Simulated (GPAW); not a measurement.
# CdS (Greenockite, P6_3mc): the S K absorption edge

What does one-electron theory with a core hole give for the S K edge of CdS (Greenockite, P6_3mc)?

Program: GPAW 26.7.0. Level of theory: X-ray absorption from dipole matrix elements to empty bands, plane-wave PAW PBE. Results are calculated unless marked as measured.

The database entry behind the starting cell differs from later determinations by our own check (about 0.35 % long), so it need not match the best structure at ambient conditions.

## 1. The starting structure

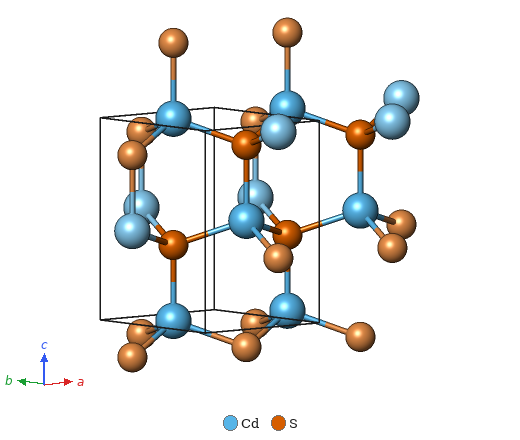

Start, viewed from a free direction; cadmium blue, sulfur orange. 2×1×1 cells are drawn. Some periodic images of atoms are drawn too.

## 2. Ground state of the crystal

The ground state comes first: it tells whether the system has a gap, which decides how the excited electron is treated.

scf.py

```python
import numpy as np
from ase import Atoms
from ase.parallel import parprint, paropen
from gpaw import GPAW, PW, FermiDirac, Mixer, MixerDif, setup_paths
from gpaw.test import gen
setup_paths.insert(0, '.')
gen('S', name='nch1s', xcname='PBE', corehole=(1, 0, 0), write_xml=True)
from gpaw.mpi import world
world.barrier()

atoms = Atoms('Cd2S2',
    cell=[[4.15, 0, 0],
     [-2.075, 3.59400543, 0],
     [0, 0, 6.737]],
    scaled_positions=[[0.66666667, 0.33333333, 0.5],
     [0.33333333, 0.66666667, 0],
     [0.66666667, 0.33333333, 0.875],
     [0.33333333, 0.66666667, 0.375]],
    pbc=True)
atoms.calc = calc = GPAW(legacy_gpaw=True, mode=PW(430), xc='PBE', setups={2: 'nch1s'},
    kpts={'size': (7, 7, 4), 'gamma': True}, occupations=FermiDirac(0.05),
    charge=0, mixer=Mixer(0.1, 5, 50), maxiter=150,
    convergence={'density': 0.0001}, txt='scf.txt')
energy = atoms.get_potential_energy() + calc.get_reference_energy()
ef = calc.get_fermi_level()
out = dict(energy=energy, fermi=ef, forces=atoms.get_forces().tolist())
parprint(f'all-electron energy {energy:.4f} eV, Fermi level {ef:.4f} eV')
ev = np.array([[calc.get_eigenvalues(k, s) for k in range(len(calc.get_ibz_k_points()))] for s in range(calc.get_number_of_spins())])
out['homo'], out['lumo'], out['counts'] = ev[ev < ef].max(), ev[ev > ef].min(), sorted(set((ev < ef).sum((0, 2)).tolist()))
out['filled'] = (ev[:, 0] < ef).sum(1).tolist()
import json
with paropen('out.json', 'w') as f:
    json.dump(out, f)
```

Launch:

```bash
OMP_NUM_THREADS=1 mpirun -n 4 gpaw python scf.py
```

Numbers of over 12 decimals in the logs are rounded to 6 here.

The log of the run:

```text
Input parameters:
  convergence: {density: 0.0001}
  kpts: {gamma: True,
         size: (7, 7, 4)}
  maxiter: 150
  mixer: {backend: pulay,
          beta: 0.1,
          method: separate,
          nmaxold: 5,
          weight: 50}
  mode: {ecut: 430.0,
         name: pw}
  occupations: {fixmagmom: False,
                name: fermi-dirac,
                width: 0.05}
  setups: {2: nch1s}
  xc: PBE

Initialize ...

[... PAW data sets ...]

Reference energy: -326061.476770  # eV

Spin-paired calculation

[... convergence settings ...]
Symmetries present (total): 2
  [... symmetry matrices ...]

196 k-points: 7 x 7 x 4 Monkhorst-Pack grid + [0.000000,0.000000,1/8]
60 k-points in the irreducible part of the Brillouin zone
       k-points in crystal coordinates                weights
   0:     0.00000000    0.00000000    0.00000000          1/196
   1:     0.00000000    0.00000000    0.25000000          2/196
   2:     0.00000000    0.00000000    0.50000000          1/196
   3:     0.00000000    0.14285714   -0.25000000          2/196
   4:     0.00000000    0.14285714    0.00000000          2/196
   5:     0.00000000    0.14285714    0.25000000          2/196
   6:     0.00000000    0.14285714    0.50000000          2/196
   7:     0.00000000    0.28571429   -0.25000000          2/196
   8:     0.00000000    0.28571429    0.00000000          2/196
   9:     0.00000000    0.28571429    0.25000000          2/196
          ...
  59:     0.42857143    0.42857143    0.50000000          4/196

Wave functions: Plane wave expansion
  Cutoff energy: 430.000 eV
  Number of coefficients (min, max): 1985, 2052
  Pulay-stress correction: 0.000000 eV/Ang^3 (de/decut=0.000000)
  Using FFTW library
  Wavefunction extrapolation:
    Improved wavefunction reuse through dual PAW basis

Occupation numbers: Fermi-Dirac:
  width: 0.0500  # eV

Eigensolver
   Davidson(niter=2)

Densities:
  Coarse grid: 20*20*35 grid
  Fine grid: 40*40*70 grid
  Total Charge: 0.000000

Density mixing:
  Method: separate
  Backend: pulay
  Linear mixing parameter: 0.1
  old densities: 5
  Width of damping distribution: 1.1
  Damping of long wavelength oscillations: 50

[... Hamiltonian set-up ...]
Number of atoms: 4
Number of atomic orbitals: 26
Number of bands in calculation: 26
Number of valence electrons: 36
Bands to converge: occupied

... initialized

Initializing position-dependent things.

Density initialized from atomic densities
Creating initial wave functions:
  26 bands from LCAO basis set

            S

            Cd
        S

        Cd

Atomic positions and initial magnetic moments

Positions:
   0 Cd     2.075000    1.198002    3.368500    ( 0.0000,  0.0000,  0.0000)
   1 Cd    -0.000000    2.396004    0.000000    ( 0.0000,  0.0000,  0.0000)
   2 S      2.075000    1.198002    5.894875    ( 0.0000,  0.0000,  0.0000)
   3 S     -0.000000    2.396004    2.526375    ( 0.0000,  0.0000,  0.0000)

Unit cell:
           periodic     x           y           z      points  spacing
  1. axis:    yes    4.150000    0.000000    0.000000    20     0.1797
  2. axis:    yes   -2.075000    3.594005    0.000000    20     0.1797
  3. axis:    yes    0.000000    0.000000    6.737000    35     0.1925

  Lengths:   4.150000   4.150000   6.737000
  Angles:   90.000000  90.000000 120.000000

Effective grid spacing dv^(1/3) = 0.1929

iter:   1   -13.567844
iter:   2   -13.152351   -1.91  -1.12
iter:   3   -12.569425   -1.40  -1.20
iter:   4   -12.563590   -3.41  -1.58
iter:   5   -12.568672c  -3.03  -1.62
iter:   6   -12.558661c  -3.81  -2.45
iter:   7   -12.554896c  -3.38  -2.66
iter:   8   -12.554961c  -4.80  -3.15
iter:   9   -12.555033c  -4.63  -3.17
iter:  10   -12.554925c  -5.32  -3.52
iter:  11   -12.554925c  -6.90  -4.33c
iter:  12   -12.554927c  -7.04  -4.35c
iter:  13   -12.554925c  -6.91  -4.40c
iter:  14   -12.554925c  -8.46c -5.29c

Converged after 14 iterations.

Dipole moment: (0.000001, -0.000001, 3.047204) |e|*Ang

Energy contributions relative to reference atoms: (reference = -326061.476770)

Kinetic:        +37.362307
Potential:      -33.830998
External:        +0.000000
XC:             -16.411134
Entropy (-ST):   -0.000000
Local:           +0.324900
SIC:             +0.000000
--------------------------
Free energy:    -12.554925
Extrapolated:   -12.554925

Showing only first 2 kpts
 Kpt  Band  Eigenvalues  Occupancy
  0    16      3.46483    1.99999
  0    17      3.46483    1.99999
  0    18      4.64183    0.00003
  0    19      6.23734    0.00000

  1    16      3.34553    2.00000
  1    17      3.34553    2.00000
  1    18      5.52700    0.00000
  1    19      6.30864    0.00000

Fermi level: 4.08351

Gap: 1.177 eV
Transition (v -> c):
  (s=0, k=0, n=17, [0.00, 0.00, 0.00]) -> (s=0, k=0, n=18, [0.00, 0.00, 0.00])
No difference between direct/indirect transitions

Forces in eV/Ang:
  0 Cd    0.00000    0.00001   -0.06708
  1 Cd    0.00000   -0.00001   -0.06704
  2 S     0.00000    0.00000    0.06726
  3 S     0.00000   -0.00000    0.06737
Scalar-relativistic atomic PBE calculation for S (Sulfur, Z=16)
Core hole in 1s state (1s occupation: 2.0)
450 radial gridpoints.
|------------------------------------------------|
|------------------------------------------------|
[... the atom generator's iteration count ...]

Energy contributions:
-------------------------
Kinetic:     +400.475044
XC:           -25.464799
Potential:   -774.020431
-------------------------
Total:       -399.010186

state      eigenvalue         ekin         rmax
-----------------------------------------------
1s^2.0 :   -88.400017   122.217219        0.063
2s^2.0 :    -7.779192    18.562705        0.388
2p^6.0 :    -5.751522    17.633089        0.326
3s^2.0 :    -0.634076     2.729428        1.412
3p^4.0 :    -0.257545     1.914451        1.605
-----------------------------------------------
(units: Bohr and Hartree)

Generating PAW setup
Kinetic energy of the core from tauc = 388.45302198035
Cutoffs:
rc(s)=1.840
rc(p)=1.850
rc(d)=1.700
rc(vbar)=1.720
rc(comp)=1.430
rc(nct)=1.850

Kinetic energy of the core states: 387.358382
Charge: 0.0
Core electrons: 10.0
Valence electrons: 6.0
Pseudo-core charge: 0.058697
Shape function alpha=4.890
Pseudo-electron charge 6.443685
state    eigenvalue         norm
--------------------------------
3s(2) :    -0.634076     1.192540
*s    :     0.365924
3p(4) :    -0.257545     0.999977
*p    :     0.742455
*d    :     0.000000
--------------------------------

Diagonalizing with gridspacing h=0.050

state   all-electron     PAW
-------------------------------
3s:      -0.634076    -0.634693
3p:      -0.257545    -0.257957
*d:                    0.042231
*f:                    0.074234
-------------------------------
all-electron energy -326074.0317 eV, Fermi level 4.0835 eV
```

Elapsed: 12 s, on 4 MPI ranks of Arm Neoverse V2, shared host; peak memory 0.2 GiB; 48 s of CPU time.

The mesh shows a gap of 1.18 eV, so the hole is first treated in a charged cell, without the excited electron.

## 3. Spectrum without a core hole, S atom 3

Without a hole the spectrum is the empty density of states of the right symmetry on the absorber, weighted by matrix elements. It needs only the small cell and serves as the baseline. The data set with a hole of occupation 0 only carries the core orbital.

The absorber has 1 Cd at 2.53 Å and 3 Cd at 2.54 Å (tetrahedral, site symmetry 3m).

xas.py

```python
import numpy as np
from ase import Atoms
from ase.parallel import parprint, paropen
from gpaw import GPAW, PW, FermiDirac, Mixer, MixerDif, setup_paths
from gpaw.test import gen
setup_paths.insert(0, '.')
gen('S', name='nch1s', xcname='PBE', corehole=(1, 0, 0), write_xml=True)
from gpaw.mpi import world
world.barrier()

atoms = Atoms('Cd2S2',
    cell=[[4.15, 0, 0],
     [-2.075, 3.59400543, 0],
     [0, 0, 6.737]],
    scaled_positions=[[0.66666667, 0.33333333, 0.5],
     [0.33333333, 0.66666667, 0],
     [0.66666667, 0.33333333, 0.875],
     [0.33333333, 0.66666667, 0.375]],
    pbc=True)
atoms.calc = calc = GPAW(legacy_gpaw=True, mode=PW(430), xc='PBE', setups={2: 'nch1s'},
    kpts={'size': (7, 7, 4), 'gamma': True}, occupations=FermiDirac(0.02),
    charge=0, mixer=Mixer(0.1, 5, 50), maxiter=150,
    convergence={'density': 0.0001}, txt='scf.txt')
energy = atoms.get_potential_energy() + calc.get_reference_energy()
ef = calc.get_fermi_level()
out = dict(energy=energy, fermi=ef, forces=atoms.get_forces().tolist())
parprint(f'all-electron energy {energy:.4f} eV, Fermi level {ef:.4f} eV')
ev = np.array([[calc.get_eigenvalues(k, s) for k in range(len(calc.get_ibz_k_points()))] for s in range(calc.get_number_of_spins())])
out['homo'], out['lumo'], out['counts'] = ev[ev < ef].max(), ev[ev > ef].min(), sorted(set((ev < ef).sum((0, 2)).tolist()))
out['filled'] = (ev[:, 0] < ef).sum(1).tolist()

from ase.units import Ha
from gpaw.xas import dipole_matrix_elements
nb = int(calc.get_number_of_electrons() / 2) + 63
top, nb = nb, nb + 8 + nb // 12
nscf = calc.fixed_density(kpts={'size': (5, 5, 3), 'gamma': True}, nbands=nb,
    convergence={'bands': top, 'eigenstates': 1e-5}, maxiter=60, txt='nscf.txt')
cell = atoms.cell.array
ops = [cell.T @ U.T @ np.linalg.inv(cell.T) for U in nscf.wfs.kd.symmetry.op_scc]
filled = [18]  # bands filled in the ground state, by spin
E = np.arange(-25, 34, 0.1)
fwhm = np.interp(E, [4, 25], [0.9, 3.5])
Y, X, zero, highest = 0, 0, 1e9, 1e9
for spin in range(nscf.get_number_of_spins()):
    wfs = nscf.wfs
    A = dipole_matrix_elements(wfs.setups[2])
    eps = np.zeros((wfs.kd.nibzkpts, nb))
    d = np.zeros((3, A.shape[1], wfs.kd.nibzkpts, nb), complex)
    for kpt in wfs.kpt_u:
        if kpt.s == spin and 2 in kpt.P_ani:
            eps[kpt.k] = kpt.eps_n * Ha
            d[:, :, kpt.k] = (kpt.weight * wfs.nspins / 2) ** 0.5 * np.inner(A, kpt.P_ani[2])
    world.sum(eps)
    world.sum(d)
    T = np.einsum('amkn,bmkn->abkn', d, d.conj()).real
    T = sum(np.einsum('ai,ijkn,bj->abkn', R, T, R) for R in ops) / len(ops)
    empty = np.ones_like(eps, bool) & (np.arange(nb) >= filled[spin])
    zero, highest = min(zero, eps[empty].min()), min(highest, eps[:, top - 1].min())
    lines = [(eps, T, empty)] if spin == 0 else lines + [(eps, T, empty)]
for eps, T, empty in lines:
    f = np.einsum('aakn->akn', T).reshape(3, -1)
    x = eps.ravel() - zero
    w = np.interp(x, E, fwhm) / 2.35482
    g = np.exp(-0.5 * ((E[:, None] - x) / w) ** 2) / (w * (2 * np.pi) ** 0.5)
    Y = Y + (f * empty.ravel()) @ g.T
    X = X + (f * ~empty.ravel()) @ g.T
out.update(E=E.round(2).tolist(), xas=Y.tolist(), xes=X.tolist(), zero=zero, valid=highest - zero, nk=len(eps), nb=nb)
for i in range(0, len(E), 10):
    parprint(f'{E[i]:7.2f}', *(f'{v:10.3e}' for v in Y[:, i]))
import json
with paropen('out.json', 'w') as f:
    json.dump(out, f)
```

Launch:

```bash
OMP_NUM_THREADS=1 mpirun -n 4 gpaw python xas.py
```

The log of the run:

```text
Input parameters:
  convergence: {density: 0.0001}
  kpts: {gamma: True,
         size: (7, 7, 4)}
  maxiter: 150
  mixer: {backend: pulay,
          beta: 0.1,
          method: separate,
          nmaxold: 5,
          weight: 50}
  mode: {ecut: 430.0,
         name: pw}
  occupations: {fixmagmom: False,
                name: fermi-dirac,
                width: 0.02}
  setups: {2: nch1s}
  xc: PBE

Initialize ...

[...]
*p    :     0.742455
*d    :     0.000000
--------------------------------

Diagonalizing with gridspacing h=0.050

state   all-electron     PAW
-------------------------------
3s:      -0.634076    -0.634693
3p:      -0.257545    -0.257957
*d:                    0.042231
*f:                    0.074234
-------------------------------
all-electron energy -326074.0317 eV, Fermi level 3.9186 eV
[...]
32.00  3.302e-06  3.302e-06  2.879e-06
  33.00  3.001e-06  3.001e-06  2.545e-06
[key lines of the parts left out:]
Converged after 14 iterations.
Dipole moment: (0.000001, -0.000001, 3.047204) |e|*Ang
Free energy:    -12.554925
Fermi level: 3.91857
```

Wall time 27 s (4 MPI ranks); peak memory 0.26 GiB.

The S K spectrum, S atom 3, no core hole (energy from the lowest empty level; intensity scaled to a mean of 1 over the first 20 eV; polarised curves are means over the symmetry-equivalent atoms):

| E (eV) | isotropic | ε ⊥ c | ε ∥ c |
| --- | --- | --- | --- |
| -2.0 | 0.00 | 0.00 | 0.00 |
| -0.5 | 0.00 | 0.00 | 0.00 |
| 1.0 | 0.13 | 0.12 | 0.13 |
| 2.5 | 1.28 | 1.29 | 1.24 |
| 4.0 | 1.68 | 1.69 | 1.68 |
| 5.5 | 1.47 | 1.46 | 1.49 |
| 7.0 | 1.64 | 1.50 | 1.90 |
| 8.5 | 1.01 | 1.22 | 0.58 |
| 10.0 | 0.60 | 0.49 | 0.81 |
| 11.5 | 0.51 | 0.44 | 0.65 |
| 13.0 | 1.18 | 1.23 | 1.10 |
| 14.5 | 1.15 | 1.18 | 1.09 |
| 16.0 | 0.91 | 0.87 | 0.98 |
| 17.5 | 0.92 | 0.91 | 0.93 |
| 19.0 | 0.67 | 0.71 | 0.59 |
| 20.5 | 0.58 | 0.59 | 0.56 |
| 22.0 | 0.75 | 0.74 | 0.75 |
| 23.5 | 0.94 | 0.93 | 0.96 |
| 25.0 | 1.11 | 1.13 | 1.07 |
| 26.5 | 1.11 | 1.11 | 1.09 |
| 28.0 | 0.97 | 0.92 | 1.07 |
| 29.5 | 1.00 | 0.95 | 1.10 |
| 31.0 | 1.11 | 1.13 | 1.08 |

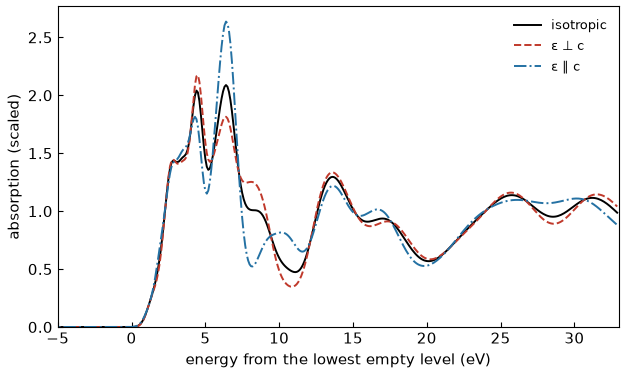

The S K edge, S atom 3, no core hole: main maxima at 4.4, 6.4 and 13.6 eV.

Main maxima below 24 eV (height): 4.4 eV (2.04), 6.4 eV (2.09) and 13.6 eV (1.30). A K edge sees empty p states on the absorber.

The same matrix elements for filled bands give the S K emission of S atom 3 (ground-state approximation; energy from the lowest empty level, largest value 1):

| E (eV) | emission |
| --- | --- |
| -24.0 | 0.00 |
| -22.5 | 0.00 |
| -21.0 | 0.00 |
| -19.5 | 0.00 |
| -18.0 | 0.00 |
| -16.5 | 0.00 |
| -15.0 | 0.00 |
| -13.5 | 0.00 |
| -12.0 | 0.00 |
| -10.5 | 0.00 |
| -9.0 | 0.09 |
| -7.5 | 0.01 |
| -6.0 | 0.02 |
| -4.5 | 0.30 |
| -3.0 | 0.78 |
| -1.5 | 0.48 |
| 0.0 | 0.00 |
| 1.5 | 0.00 |
| 3.0 | 0.00 |

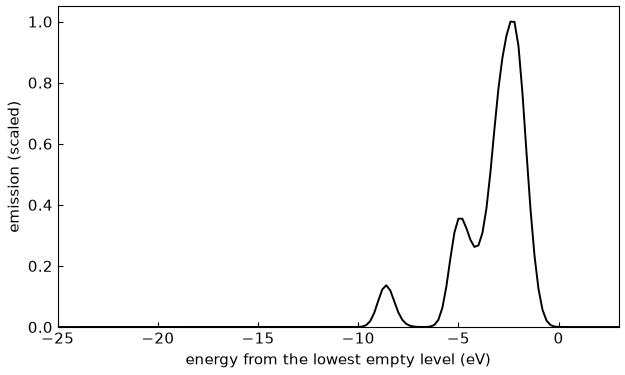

X-ray emission from the filled bands.

Emission maxima: -8.6 eV (0.14), -5.0 eV (0.35) and -2.4 eV (1.00).

## 4. Reference energy of the supercell

The photon energy needs a difference of total energies, so the cell and mesh of the coming hole run are first run without a hole.

Edit scf.py of step 2 so:

```diff
@@ -10,13 +10,21 @@
 
-atoms = Atoms('Cd2S2',
-    cell=[[4.15, 0, 0],
-     [-2.075, 3.59400543, 0],
-     [0, 0, 6.737]],
-    scaled_positions=[[0.66666667, 0.33333333, 0.5],
+atoms = Atoms('Cd6S6',
+    cell=[[0, -7.18801085, 0],
+     [6.225, -3.59400543, 0],
+     [-2.075, 3.59400543, 6.737]],
+    scaled_positions=[[0.83333333, 0.5, 0.5],
+     [0.16666667, 0.83333333, 0.5],
+     [0.5, 0.16666667, 0.5],
+     [0.66666667, 0, 0],
+     [0, 0.33333333, 0],
      [0.33333333, 0.66666667, 0],
-     [0.66666667, 0.33333333, 0.875],
-     [0.33333333, 0.66666667, 0.375]],
+     [0.95833333, 0.625, 0.875],
+     [0.29166667, 0.95833333, 0.875],
+     [0.625, 0.29166667, 0.875],
+     [0.79166667, 0.125, 0.375],
+     [0.125, 0.45833333, 0.375],
+     [0.45833333, 0.79166667, 0.375]],
     pbc=True)
-atoms.calc = calc = GPAW(legacy_gpaw=True, mode=PW(430), xc='PBE', setups={2: 'nch1s'},
-    kpts={'size': (7, 7, 4), 'gamma': True}, occupations=FermiDirac(0.05),
+atoms.calc = calc = GPAW(legacy_gpaw=True, mode=PW(430), xc='PBE', setups={6: 'nch1s'},
+    kpts={'size': (3, 3, 3), 'gamma': True}, occupations=FermiDirac(0.02),
     charge=0, mixer=Mixer(0.1, 5, 50), maxiter=150,
```

Launch:

```bash
OMP_NUM_THREADS=1 mpirun -n 4 gpaw python scf.py
```

The log of the run:

```text
Input parameters:
  convergence: {density: 0.0001}
  kpts: {gamma: True,
         size: (3, 3, 3)}
  maxiter: 150
  mixer: {backend: pulay,
          beta: 0.1,
          method: separate,
          nmaxold: 5,
          weight: 50}
  mode: {ecut: 430.0,
         name: pw}
  occupations: {fixmagmom: False,
                name: fermi-dirac,
                width: 0.02}
  setups: {6: nch1s}
  xc: PBE

Initialize ...

[...]
3s(2) :    -0.634076     1.192540
*s    :     0.365924
3p(4) :    -0.257545     0.999977
*p    :     0.742455
*d    :     0.000000
--------------------------------

Diagonalizing with gridspacing h=0.050

state   all-electron     PAW
-------------------------------
3s:      -0.634076    -0.634693
3p:      -0.257545    -0.257957
*d:                    0.042231
*f:                    0.074234
-------------------------------
all-electron energy -978222.0879 eV, Fermi level 3.9186 eV
[key lines of the parts left out:]
Converged after 12 iterations.
Dipole moment: (4.481140, -7.761565, 9.139115) |e|*Ang
Free energy:    -37.658217
Fermi level: 3.91855
```

Run time: 37 s. Hardware: 4 MPI ranks; peak memory 0.31 GiB; 2.5 min of CPU time.

Reference energy: -978222.088 eV with the cores included.

(Continued in part 2 of 3.)

[Banner, clock and machine lines of the logs are left out without a mark of their own.]

[Logs are printed without paths, hosts, clocks, repeated set-up lines and the standing remarks that a program may print on its own settings, such as how far it seeks lower states.]

[Hosts, paths, dates, database ids (printed as entryN), source tags and the programs' standing remarks are cut or masked in the printed files.]

[Lists of maxima count a maximum above −3 eV only where it reaches 4 % of the highest in the window and stands out from its surroundings by 2 % of it (1.5 % where it reaches 55 %); shoulders and weaker maxima are passed over, and of the rest the first, up to two pre-edge ones and the few strongest are named.]
